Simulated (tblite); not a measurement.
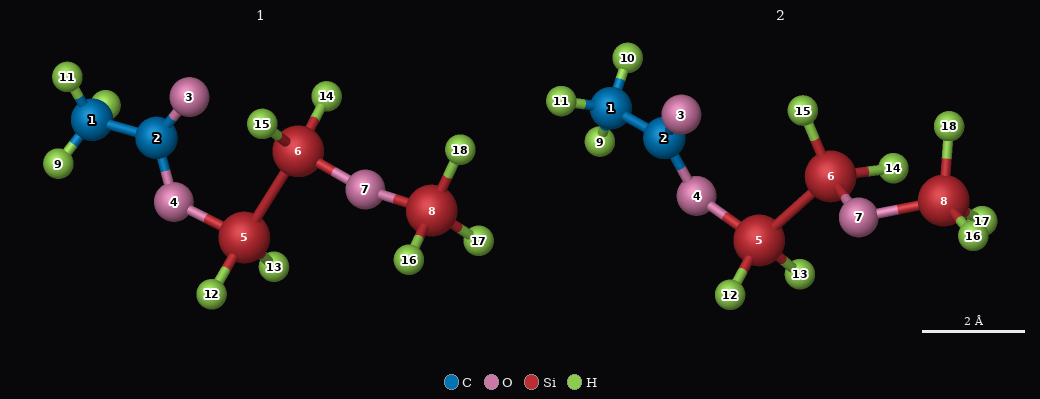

Two geometries of C$_{2}$H$_{10}$O$_{3}$Si$_{3}$, drawn at one scale. One is the start of a relaxation, the other its converged end. A ball-and-stick model, seen at a tilt.

Level of theory: GFN2-xTB geometry optimisation, gas phase (tblite 0.8.0). 

Q: Which of the two is the end point?

A: Structure 1 is the relaxed one. The largest move after the best rigid fit is that of H14, 1.68 Å. Largest moves by element: H 1.68 Å, O 1.06 Å, Si 0.55 Å, C 0.27 Å. Near-neighbour distances that change, for instance: O3–Si6 3.193 → 2.614 Å, Si6–Si8 2.788 → 3.220 Å, O7–Si8 1.710 → 1.609 Å, Si6–O7 1.737 → 1.637 Å. Among the angles between lasting bonds that change: Si6–O7–Si8 108.0° → 165.6°, Si6–Si5–H13 106.7° → 121.1°, O4–Si5–H12 110.9° → 98.6°. Groups turn about O4–Si5 by about 35°, C1–C2 by about 25°. Over 225 geometry steps the energy falls by 138.2 kJ/mol. The run took 3.5 s on 1 thread of Arm Neoverse N1, on a shared host.
